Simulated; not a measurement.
# LiH (001) on SrIrO3(001): work function and capacitance, part 4 of 8

Aim: how a film of LiH (001) changes the work function of SrIrO3(001), and how thick it looks to a field.

Plane-wave DFT, LDA, built-in PAW (the session's first sound run).

So far, work function, upper face (eV): step 2 (the bare metal) 5.35; step 3 (19 atoms, units 1) 4.48.

### 7. Field on, atoms free, 19 atoms, units 1, field -0.1 V/Å

The opposite sign, again from the field-free geometry; the difference of the two cancels what relaxes without a field.

File input.yaml:

```yaml
crystal:
  lattice:
    - [4.0800000039, 0.0, 0.0]
    - [0.0, 4.0800000039, 0.0]
    - [0.0, 0.0, 29.6224718662]
  atoms:
    - { symbol: Sr, position: [0.0, 0.0, 0.303823396] }
    - { symbol: O, position: [0.5, 0.5, 0.303823396] }
    - { symbol: Ir, position: [0.5, 0.5, 0.3687907755] }
    - { symbol: O, position: [0.0, 0.5, 0.3687907755] }
    - { symbol: O, position: [0.5, 0.0, 0.3687907755] }
    - { symbol: Sr, position: [0.0, 0.0, 0.4344930688] }
    - { symbol: O, position: [0.5, 0.5, 0.432893758] }
    - { symbol: Ir, position: [0.5, 0.5, 0.4963525082] }
    - { symbol: O, position: [0.0, 0.5, 0.4924170447] }
    - { symbol: O, position: [0.5, 0.0, 0.4924170447] }
    - { symbol: Sr, position: [0.0, 0.0, 0.5654988354] }
    - { symbol: O, position: [0.5, 0.5, 0.5592901481] }
    - { symbol: Ir, position: [0.5, 0.5, 0.6280233694] }
    - { symbol: O, position: [0.0, 0.5, 0.6172714901] }
    - { symbol: O, position: [0.5, 0.0, 0.6172714901] }
    - { symbol: Li, position: [0.5, 0.0, 0.6818706094] }
    - { symbol: Li, position: [0.0, 0.5, 0.6818706094] }
    - { symbol: H, position: [0.5, 0.5, 0.6823490689] }
    - { symbol: H, position: [0.0, 0.0, 0.6994858014] }
kpoints:
  mp_grid: { grid: [8, 8, 1] }
hamiltonian:
  xc: lda
scf:
  occupations: { method: fermi_dirac, width: 0.1 }
  convergence: { dr2_threshold: 1.0e-10 }
efield:
  axis: 3
  dipole_correction: true
  ramp_position: 0.9513
  ramp_width: 0.0606
  amplitude: -0.1
relax:
  f_tol: 0.001
  max_steps: 60
  constraints: [{ sites: [0, 1, 2, 3, 4] }]
output:
  write_potential: true
  write_density: true
  volumetric_format: npy
```

Started as:

```
dft run input.yaml --threads 4 --pin off --max-ram 12288MiB --backend cpu --events-out ev --progress --plain --runs-dir out
```

Numbers of over 12 decimals in the logs are rounded to 6 here.

Log:

```text
[...]
Crystal: 19 atoms, lattice volume = 493.108 Å³
Basis set: ecut = 420 eV, 9643 PW (Γ)
Bands: 91, of which v1, the nominal top of the filled ones, is band 72 counted from 1 (71 counted from 0)
Symmetry: 8 space group operations
[...]
k-points: 15 of 64
[...]
SCF iter   1: F=—  HF=-50771.488865 eV  |F-HF|=—  |Δ(HF+E_count)|=         —  Δρ=9.92e-2  dr2=6.91e1  ethr=3.10e-3  p=-0.135 e·Å  D=-4.94e-2 V/Å  ΔV_dip=1.46 eV  dr2_dipole=7.60e0  V_vac-E_F(+/−)=7.00/8.27 eV  ⟨swp⟩=10.3  Hψ=7384  notcnv=0  defer=54
[...]
SCF iter  24: F=-50757.389279 eV  HF=-50757.389279 eV  |F-HF|=2.04e-10  |Δ(HF+E_count)|=  1.09e-10  Δρ=1.01e-7  dr2=7.78e-11  ethr=1.00e-12  p=-0.388 e·Å  D=-1.43e-1 V/Å  ΔV_dip=4.22 eV  dr2_dipole=1.50e-12  V_vac-E_F(+/−)=3.76/2.26 eV  ⟨swp⟩=6.9  Hψ=7571  notcnv=0
SCF 1 converged in 24 iterations: F = -50757.389279 eV  dr2 = 7.78e-11
[...]
relax step   1: F+E_penalty+E_count = -50757.38927910 eV  Δ(F+E_penalty+E_count) = +0.000e0 eV  max|allowed force component| = 2.499e-2 eV/Å  Δτ_max = 0.0000 Å  (24 SCF iters, accepted)
[...]
SCF iter  12: F=-50757.388253 eV  HF=-50757.388253 eV  |F-HF|=5.82e-11  |Δ(HF+E_count)|=  2.76e-10  Δρ=8.57e-8  dr2=7.07e-11  ethr=1.00e-12  p=-0.401 e·Å  D=-1.47e-1 V/Å  ΔV_dip=4.36 eV  dr2_dipole=1.10e-13  V_vac-E_F(+/−)=3.90/2.26 eV  ⟨swp⟩=7.0  Hψ=6956  notcnv=0
SCF 2 converged in 12 iterations: F = -50757.388253 eV  dr2 = 7.07e-11
relax step   2: F+E_penalty+E_count = -50757.38825255 eV  Δ(F+E_penalty+E_count) = +1.027e-3 eV  max|allowed force component| = 6.638e-2 eV/Å  Δτ_max = 0.0464 Å  (12 SCF iters, rejected (line search))
SCF iter   1: F=—  HF=-50757.389928 eV  |F-HF|=—  |Δ(HF+E_count)|=         —  Δρ=4.35e-4  dr2=1.82e-3  ethr=1.39e-5  p=-0.401 e·Å  D=-1.47e-1 V/Å  ΔV_dip=4.36 eV  dr2_dipole=3.05e-4  V_vac-E_F(+/−)=3.90/2.26 eV  ⟨swp⟩=3.7  Hψ=2321  notcnv=0  defer=109
[...]
SCF iter  11: F=-50757.389480 eV  HF=-50757.389480 eV  |F-HF|=9.46e-11  |Δ(HF+E_count)|=  1.38e-10  Δρ=7.56e-8  dr2=4.88e-11  ethr=1.00e-12  p=-0.392 e·Å  D=-1.44e-1 V/Å  ΔV_dip=4.27 eV  dr2_dipole=2.90e-12  V_vac-E_F(+/−)=3.80/2.26 eV  ⟨swp⟩=7.6  Hψ=7556  notcnv=0
SCF 3 converged in 11 iterations: F = -50757.389480 eV  dr2 = 4.88e-11
relax step   3: F+E_penalty+E_count = -50757.38948049 eV  Δ(F+E_penalty+E_count) = -2.014e-4 eV  max|allowed force component| = 6.241e-3 eV/Å  Δτ_max = 0.0119 Å  (11 SCF iters, accepted)
[...]
relax step   4: F+E_penalty+E_count = -50757.38948926 eV  Δ(F+E_penalty+E_count) = -8.769e-6 eV  max|allowed force component| = 2.958e-3 eV/Å  Δτ_max = 0.0007 Å  (9 SCF iters, accepted)
[...]
relax step   5: F+E_penalty+E_count = -50757.38949077 eV  Δ(F+E_penalty+E_count) = -1.509e-6 eV  max|allowed force component| = 2.411e-3 eV/Å  Δτ_max = 0.0008 Å  (10 SCF iters, accepted)
SCF iter   1: F=—  HF=-50757.389351 eV  |F-HF|=—  |Δ(HF+E_count)|=         —  Δρ=2.26e-5  dr2=1.51e-6  ethr=3.03e-8  p=-0.393 e·Å  D=-1.44e-1 V/Å  ΔV_dip=4.27 eV  dr2_dipole=6.83e-9  V_vac-E_F(+/−)=3.80/2.26 eV  ⟨swp⟩=2.1  Hψ=2057  notcnv=0  defer=109
[...]
SCF iter   9: F=-50757.389491 eV  HF=-50757.389491 eV  |F-HF|=2.55e-10  |Δ(HF+E_count)|=  7.28e-12  Δρ=4.89e-8  dr2=2.07e-11  ethr=1.00e-12  p=-0.393 e·Å  D=-1.44e-1 V/Å  ΔV_dip=4.27 eV  dr2_dipole=4.07e-13  V_vac-E_F(+/−)=3.80/2.26 eV  ⟨swp⟩=7.0  Hψ=6887  notcnv=0
SCF 6 converged in 9 iterations: F = -50757.389491 eV  dr2 = 2.07e-11
relax step   6: F+E_penalty+E_count = -50757.38949123 eV  Δ(F+E_penalty+E_count) = -4.607e-7 eV  max|allowed force component| = 7.830e-4 eV/Å  Δτ_max = 0.0003 Å  (9 SCF iters, accepted)
[...]
SCF converged after 9 iterations
Free energy (F): -50757.389491 eV
[...]
Internal energy: -50757.001419 eV  (E = F + TS)
E sigma→0 (E₀):  -50757.195455 eV
Entropy (-TS):   -0.388072 eV (-20.425 meV/atom)
Fermi energy:    3.244481 eV
Dipole field:    D = -0.144066 V/Å  (p = -0.392592 e·Å, saw-weighted, corrected)
Work function:   not extracted (applied field tilts the vacuum); planar V_es + V_field profile in the machine report
[...]
--- Forces (eV/Å), atoms counted from 1 ---
  atom   1  Sr     0.00000000     0.00000000     2.23007746
  atom   2  O     -0.00000000     0.00000000    -1.02081407
  atom   3  Ir    -0.00000000     0.00000000    -0.16067532
  atom   4  O     -0.00000000     0.00000000    -0.52495227
  atom   5  O     -0.00000000    -0.00000000    -0.52495227
  atom   6  Sr     0.00000000     0.00000000     0.00002817
  atom   7  O      0.00000000     0.00000000     0.00006772
  atom   8  Ir    -0.00000000     0.00000000    -0.00035657
  atom   9  O     -0.00000000    -0.00000000     0.00003026
  atom  10  O      0.00000000     0.00000000     0.00003026
  atom  11  Sr     0.00000000    -0.00000000     0.00021218
  atom  12  O      0.00000000    -0.00000000     0.00045346
  atom  13  Ir     0.00000000     0.00000000     0.00078303
  atom  14  O     -0.00000000     0.00000000    -0.00019641
  atom  15  O      0.00000000    -0.00000000    -0.00019641
  atom  16  Li     0.00000000    -0.00000000     0.00001441
  atom  17  Li    -0.00000000     0.00000000     0.00001441
  atom  18  H     -0.00000000    -0.00000000    -0.00075580
  atom  19  H      0.00000000    -0.00000000     0.00001788
  max |Σ_I F_I| component: 1.17e-3 eV/Å
--- Band table (eV; the first three rows and the last of 15) ---
  k-point 0: bands = [... 68 lower, 1.6478, 2.1673, 2.1673, 2.5923, 2.6064, 3.2278, 3.2278, 3.2535, ... 15 higher]
  k-point 1: bands = [... 68 lower, 1.6456, 2.0941, 2.1557, 3.0499, 3.0877, 3.2184, 3.2430, 3.6491, ... 15 higher]
  k-point 2: bands = [... 68 lower, 2.1155, 2.2498, 2.2869, 3.1563, 3.1983, 3.3423, 3.5254, 3.9108, ... 15 higher]
  k-point 14: bands = [... 68 lower, 3.3644, 3.5509, 3.6765, 3.6765, 3.7292, 5.3551, 6.3277, 6.3277, ... 15 higher]
--- Relaxed structure (6 steps of the walk, 5 accepted, 0 SCFs on fresh bases) ---
  F+E_penalty+E_count = -50757.38949123 eV   max|allowed force component| = 7.830e-4 eV/Å
  atoms:
    - { symbol: Sr, position: [0.0, 0.0, 0.303823] }
    - { symbol: O, position: [0.500000, 0.500000, 0.303823] }
    - { symbol: Ir, position: [0.500000, 0.500000, 0.368791] }
    - { symbol: O, position: [0.0, 0.500000, 0.368791] }
    - { symbol: O, position: [0.500000, 0.0, 0.368791] }
    - { symbol: Sr, position: [0, 0.0, 0.434482] }
    - { symbol: O, position: [0.500000, 0.500000, 0.432899] }
    - { symbol: Ir, position: [0.500000, 0.500000, 0.496356] }
    - { symbol: O, position: [0, 0.500000, 0.492446] }
    - { symbol: O, position: [0.500000, 0.0, 0.492446] }
    - { symbol: Sr, position: [0, 0.0, 0.565438] }
    - { symbol: O, position: [0.500000, 0.500000, 0.559307] }
    - { symbol: Ir, position: [0.500000, 0.500000, 0.628018] }
    - { symbol: O, position: [0, 0.500000, 0.617257] }
    - { symbol: O, position: [0.500000, 0.0, 0.617257] }
    - { symbol: Li, position: [0.500000, 0.0, 0.681773] }
    - { symbol: Li, position: [-1.3738770789040345e-19, 0.500000, 0.681773] }
    - { symbol: H, position: [0.500000, 0.500000, 0.682363] }
    - { symbol: H, position: [4.998266263149459e-19, 0.0, 0.699840] }
```

Run time: 2.6 min. Hardware: 4 threads of Arm Neoverse V1, shared host; peak memory 1.4 GiB; 10 min of CPU time.

Step by step:

| step | energy less that of the first step (eV) | largest force component (eV/Å) |
| --- | --- | --- |
| 1 | 0.0000 | 0.0250 |
| 2 | 0.0010 | 0.0664 |
| 3 | -0.0002 | 0.0062 |
| 4 | -0.0002 | 0.0030 |
| 5 | -0.0002 | 0.0024 |
| 6 | -0.0002 | 0.0008 |

Relaxation step 2 was tried and not accepted.

The run keeps the 8 symmetry operations that it works with, so distortions that break them were not tested.

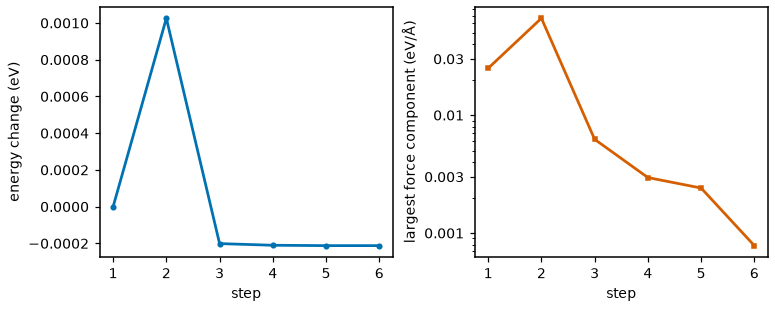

Energy and largest force along the relaxation.

The atoms that moved most (Å):

| atom | dx | dy | dz | length |
| --- | --- | --- | --- | --- |
| H19 | 0.000 | 0.000 | 0.010 | 0.010 |

Final coordinates:

```cif
data_structure
_symmetry_space_group_name_H-M 'P 1'
_symmetry_Int_Tables_number 1
_cell_length_a 4.0800
_cell_length_b 4.0800
_cell_length_c 29.6225
_cell_angle_alpha 90.000
_cell_angle_beta 90.000
_cell_angle_gamma 90.000
_cell_volume 493.11
loop_
_atom_site_label
_atom_site_type_symbol
_atom_site_fract_x
_atom_site_fract_y
_atom_site_fract_z
_atom_site_occupancy
Sr1 Sr 0.00000 0.00000 0.30382 1
O2 O 0.50000 0.50000 0.30382 1
Ir3 Ir 0.50000 0.50000 0.36879 1
O4 O 0.00000 0.50000 0.36879 1
O5 O 0.50000 0.00000 0.36879 1
Sr6 Sr 0.00000 0.00000 0.43448 1
O7 O 0.50000 0.50000 0.43290 1
Ir8 Ir 0.50000 0.50000 0.49636 1
O9 O 0.00000 0.50000 0.49245 1
O10 O 0.50000 0.00000 0.49245 1
Sr11 Sr 0.00000 0.00000 0.56544 1
O12 O 0.50000 0.50000 0.55931 1
Ir13 Ir 0.50000 0.50000 0.62802 1
O14 O 0.00000 0.50000 0.61726 1
O15 O 0.50000 0.00000 0.61726 1
Li16 Li 0.50000 0.00000 0.68177 1
Li17 Li 0.00000 0.50000 0.68177 1
H18 H 0.50000 0.50000 0.68236 1
H19 H 0.00000 0.00000 0.69984 1
```

Numbers from this step:

* energy at zero smearing: -50757.1955 eV
* dipole along the normal: -0.3926 e·Å

The relaxation took 6 steps and lowered the energy by 2.1e-4 eV; the largest force on the free atoms ends at 7.8e-4 eV/Å.

The dipole is -0.393 e·Å.

(Continued in part 5 of 8.)

[Logs are printed without paths, hosts, clocks, repeated set-up lines and the standing remarks that a program may print on its own settings, such as how far it seeks lower states.]

[Hosts, paths, dates, database ids (printed as entryN), source tags and the programs' standing remarks are cut or masked in the printed files.]

[Maps of the electrostatic potential energy from the program leave out the sawtooth potential of an applied field or a dipole correction, so their vacuum need not be flat; planar profiles and work functions include it.]
